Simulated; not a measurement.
# Single-point calculation, with input and output: Al$_{3}$Cu

System: Al$_{3}$Cu (R-3m, 4 atoms in the cell).
Method: DFT PBE, scalar-relativistic, plane waves, PAW, no spin polarisation.

The structure was made by a generator, so it may or may not be a known phase.

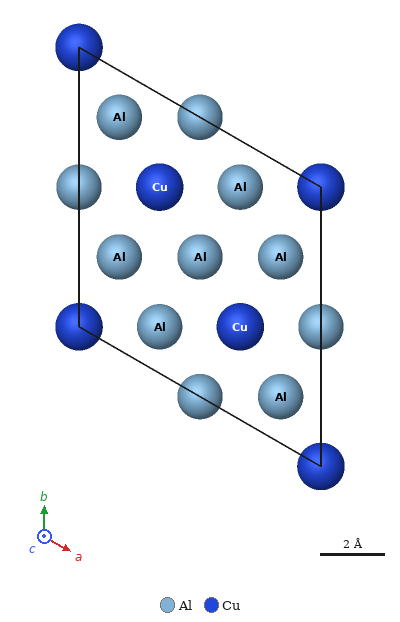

**Figure 1.** The structure as given in the input (spheres-only view of the cell 3 times as large as that of the calculation, set on its symmetry axes, along the c axis).

## Results in brief

```tsv
quantity	value
outcome	converged
space group (tolerance 0.01 Å)	R-3m (166)
electrons treated	28
free energy	−8237.2946 eV
Fermi energy	10.149 eV
gap on the k-point mesh	none (metallic)
pressure	2.90 GPa
largest force (length of the vector)	under 0.001 eV/Å
hardware	1 thread of Intel Xeon @ 2.50GHz (Skylake/Cascade Lake), 189 GiB of memory available, shared host
wall time	8.6 s (CPU time 4.9 s; the host was busy)
peak memory	0.37 GiB
```

## Input file
```yaml
crystal:
  lattice:
    - [4.38541097, 2.5319182, 0.89516827]
    - [-4.38541097, 2.5319182, 0.89516827]
    - [0.0, -5.0638364, 0.89516827]
  atoms:
    - { symbol: Al, position: [0.0, 0.5, 0.0] }
    - { symbol: Al, position: [0.0, 0.0, 0.5] }
    - { symbol: Al, position: [0.5, 0.0, 0.0] }
    - { symbol: Cu, position: [0.5, 0.5, 0.5] }
basis:
  ecutwfc: 420
kpoints:
  mp_grid: { grid: [6, 6, 6] }
hamiltonian:
  xc: pbe
scf:
  occupations: { method: gaussian, width: 0.1 }
  lower_state_search: "off"
output:
  forces: true
  stress: true
  eigenvalues: true
```

Launched with:
```bash
dft run input.yaml --threads 1 --pin off --max-ram 2560MiB --backend cpu --events-out ev --progress --plain --runs-dir out
```

## The program's output
```
Engine: dft, x86_64-unknown-linux-gnu
Pseudopotentials: kind: paw
Pseudopotential: Al, paw, valence charge 3, recommended cutoff 420 eV (normal), Al.paw
Pseudopotential: Cu, paw, valence charge 19, recommended cutoff 420 eV (normal), Cu.paw
Functional definition: PBE
  parameter kappa = 0.804
  parameter beta = 0.06672455060314922
  exchange = pbe_x(kappa = kappa, mu = beta*pi^2/3)
  correlation = pbe_c(beta = beta)
Crystal: 4 atoms, lattice volume = 59.637 Å³
Basis set: ecut = 420 eV, 1185 PW (Γ), exchange–correlation on 72×72×72 points (8 copies of the dense FFT grid, shifted against one another)
Bands: 18, of which v1, the nominal top of the filled ones, is band 14 counted from 1 (13 counted from 0)
Symmetry: 12 space group operations
Space group: R-3m (ITA 166), of the structure as read, at distance tolerance 3.9e-5 Å
k-points: 32 of 216
Non-local potential: Al, projectors of the file, l = 0: 2, l = 1: 2, l = 2: 1
Non-local potential: Cu, projectors of the file, l = 0: 3, l = 1: 2, l = 2: 3, l = 3: 1
PAW form: soft (Blöchl's): semilocal exchange-correlation on the pseudo side does not see the compensation charge
PAW one-centre angular grid: Al, 110 points (default); XC on 64 Gauss nodes
PAW one-centre angular grid: Cu, 590 points (default); XC on 64 Gauss nodes
Initial density: superposition of atomic densities (neutral atoms: chi_scale 0, normalization atom), corrected by the library's trained network
Initial wavefunctions: pseudopotential atomic-orbital guess
Functional: x = pbe(κ = 0.804, μ = 0.2195149727645171), c = pbe(β = 0.06672455060314922)
SCF iter   1: F=—  HF=-8237.296706 eV  |F-HF|=—  |Δ(HF+E_count)|=         —  Δρ=4.62e-3  dr2=1.47e-2  ethr=1.77e-3  ⟨swp⟩=6.1  Hψ=3066  notcnv=0
preconditioner: auto → none  [metal: Δε(μ)=0.046 eV  Ē_g=6.724 eV  σ=0.100 eV  W_gap=0.26  n_scr=6 (ndim 8)  ℏωp=21.5 eV  f_vac=0.000  D(μ)=1.82/eV (n_scr^D=6)  sad-step TF]
SCF iter   2: F=—  HF=-8237.295456 eV  |F-HF|=—  |Δ(HF+E_count)|=   1.25e-3  Δρ=2.09e-3  dr2=4.52e-3  ethr=5.24e-5  ⟨swp⟩=1.0  Hψ=832  notcnv=0
SCF iter   3: F=—  HF=-8237.294784 eV  |F-HF|=—  |Δ(HF+E_count)|=   6.72e-4  Δρ=1.64e-3  dr2=9.88e-4  ethr=1.62e-5  ⟨swp⟩=2.4  Hψ=866  notcnv=0
SCF iter   4: F=—  HF=-8237.294568 eV  |F-HF|=—  |Δ(HF+E_count)|=   2.16e-4  Δρ=1.10e-4  dr2=8.24e-6  ethr=3.53e-6  ⟨swp⟩=2.1  Hψ=807  notcnv=0
SCF iter   5: F=—  HF=-8237.294590 eV  |F-HF|=—  |Δ(HF+E_count)|=   2.16e-5  Δρ=3.73e-5  dr2=2.73e-7  ethr=2.94e-8  ⟨swp⟩=2.0  Hψ=828  notcnv=0
SCF iter   6: F=-8237.294590 eV  HF=-8237.294590 eV  |F-HF|=2.40e-8  |Δ(HF+E_count)|=   4.21e-7  Δρ=6.03e-6  dr2=2.65e-8  ethr=3.57e-10  ⟨swp⟩=4.9  Hψ=2353  notcnv=0
SCF 1 converged in 6 iterations: F = -8237.294590 eV  dr2 = 2.65e-8
  greatest PAW one-centre occupation: 1.000 electrons in one spin orbital (limit 2), on the Cu atom at site 3 (counted from 0), in its partial waves of l = 0
```

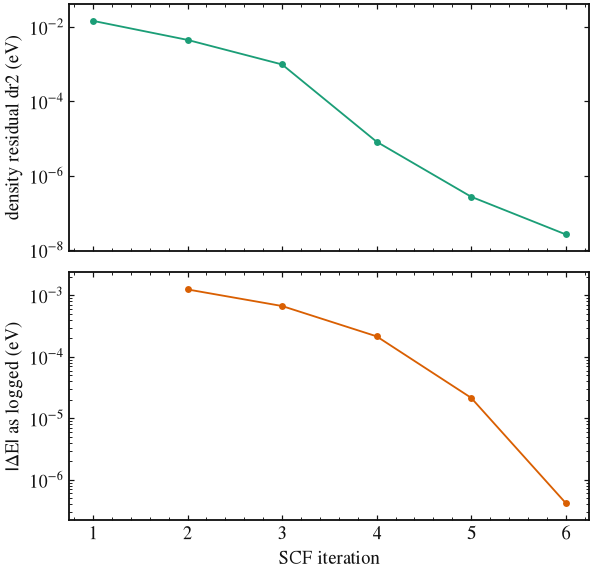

**Figure 2.** Convergence of the self-consistent field: density residual dr2 and size of the energy change against the SCF iteration. The residual falls at every step.

```
SCF converged after 6 iterations
Free energy (F): -8237.294590 eV
Harris-Foulkes:  -8237.294590 eV  (|F-HF|=2.40e-8)
Internal energy: -8237.285571 eV  (E = F + TS)
E sigma→0 (E₀):  -8237.290081 eV
Entropy (-TS):   -0.009019 eV (-2.255 meV/atom)
Fermi energy:    10.148978 eV
--- Per-component energies (eV) ---
  E_band       = -446.338231
  E_kinetic    = 369.794878
  E_local      = -6304.930381  (includes V_loc(G=0)·N_el)
  E_nonlocal   = 421.773241
  E_hartree    = 2867.211483
  E_xc         = -209.247378
  E_vxc        = -203.032694  (∫ρ·V_xc dr)
  E_paw        = -3065.826041  (= ΣΔE_a)
  E_vpaw       = -464.351847  (= ΣTr[D̂ρ^β])
  E_aug_tail   = 0.000288  (compensation charges beyond the density's cutoff)
  E_ewald      = -2316.061662
  E_smearing   = -0.009019  (= −TS)
  E_closure    = -0.000000  (closes the sum)
  Σ components = -8237.294590   (vs F -8237.294590, Δ=0.00e0)
--- Forces (eV/Å), atoms counted from 1 ---
  atom   1  Al     0.00000000    -0.00000000    -0.00000000
  atom   2  Al    -0.00000000     0.00000000     0.00000000
  atom   3  Al     0.00000000     0.00000000     0.00000000
  atom   4  Cu     0.00000000    -0.00000000     0.00000000
  max |Σ_I F_I| component: 2.14e-29 eV/Å
--- Stress (GPa, compression-positive) ---
        2.115639      -0.000000      -0.000000
       -0.000000       2.115639      -0.000000
       -0.000000      -0.000000       4.478872
  P = ⅓ Tr σ = 2.9034 GPa (29.034 kbar)
--- Band table (eV; the first three rows and the last of 32) ---
  k-point 0: bands = ["-103.0224", "-60.4169", "-60.4169", "-60.3309", "-1.1053", "5.2655", "5.2655", "5.4599", "5.9380", "6.5934", "6.5934", "7.2458", "7.2458", "8.3522", "8.3522", "8.6071", "19.3612", "19.3612"]
  k-point 1: bands = ["-103.0218", "-60.4163", "-60.4163", "-60.3386", "-0.4645", "4.9819", "5.4939", "6.1442", "6.3444", "6.4604", "6.4672", "7.4499", "7.7428", "8.6888", "9.0758", "9.6514", "14.3944", "15.1502"]
  k-point 2: bands = ["-103.0207", "-60.4150", "-60.4150", "-60.3539", "1.4209", "5.4483", "5.8431", "6.2038", "6.4200", "6.8575", "7.3622", "7.6146", "9.1346", "9.1687", "10.3792", "10.9145", "11.7992", "12.3231"]
  k-point 31: bands = ["-103.0201", "-60.4143", "-60.4143", "-60.3615", "5.2346", "5.2346", "5.7941", "5.7941", "6.3677", "6.6725", "6.6725", "6.8694", "8.0570", "8.0570", "9.2937", "13.0299", "13.0299", "13.2195"]
```

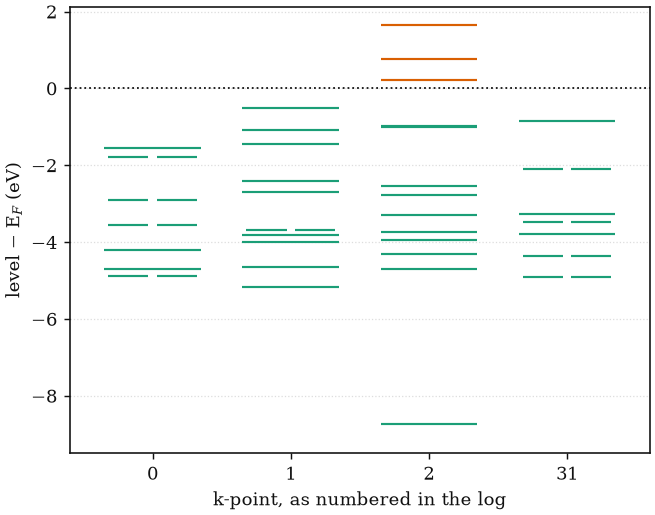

**Figure 3.** Kohn–Sham levels near the Fermi level (dotted) at the few k-points that the log prints; levels within 0.02 eV of each other stand side by side. The system is metallic on the full mesh.
